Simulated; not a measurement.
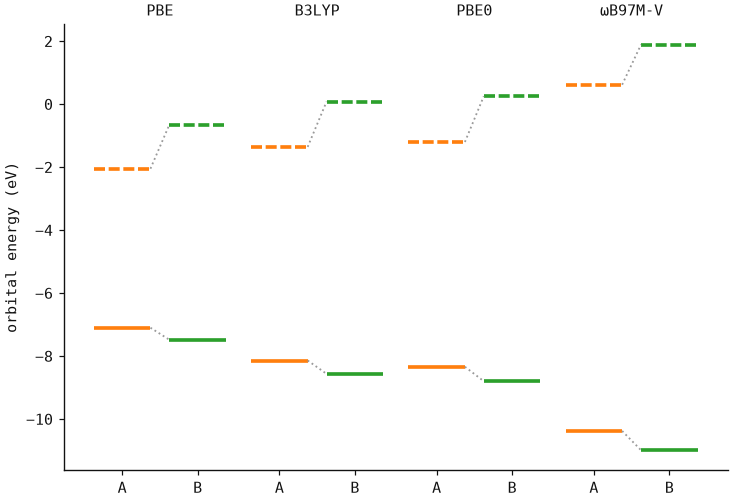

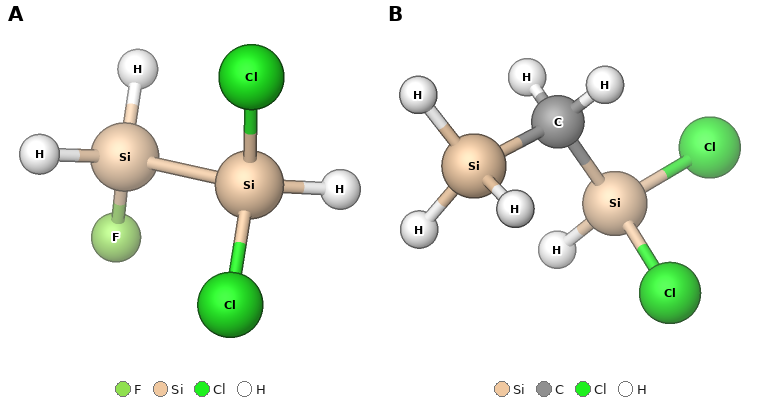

One change: A, Si₂H₃Cl₂F (SMILES F[SiH2][SiH](Cl)Cl), becomes B, CH₆Cl₂Si₂ (SMILES [SiH3]C[SiH](Cl)Cl). SiH₂F (bound through Si) on Si is replaced by CH₅Si (bound through C). HOMO (solid) and LUMO (dashed) computed in def2-TZVPP at PBE0-D4/def2-TZVP geometries, both minima by their frequencies, gas phase. Empty levels above zero depend strongly on the basis.

What does the change do to HOMO and LUMO?

Answer. PBE: the HOMO falls by 0.38 eV, the LUMO rises by 1.39 eV, and the separation goes from 5.05 to 6.83 eV. B3LYP: the HOMO falls by 0.42 eV, the LUMO rises by 1.44 eV, and the separation goes from 6.78 to 8.64 eV. PBE0: the HOMO falls by 0.46 eV, the LUMO rises by 1.45 eV, and the separation goes from 7.14 to 9.05 eV. ωB97M-V: the HOMO falls by 0.61 eV, the LUMO rises by 1.27 eV, and the separation goes from 11.00 to 12.88 eV.

Do the functionals agree on the effect?

Answer. They agree on the direction for both levels; the HOMO shift lies between −0.61 and −0.38 eV and the LUMO shift between 1.27 and 1.45 eV, while the separations themselves differ by up to 6.1 eV between functionals.

Caveats: one conformer of each flexible molecule.
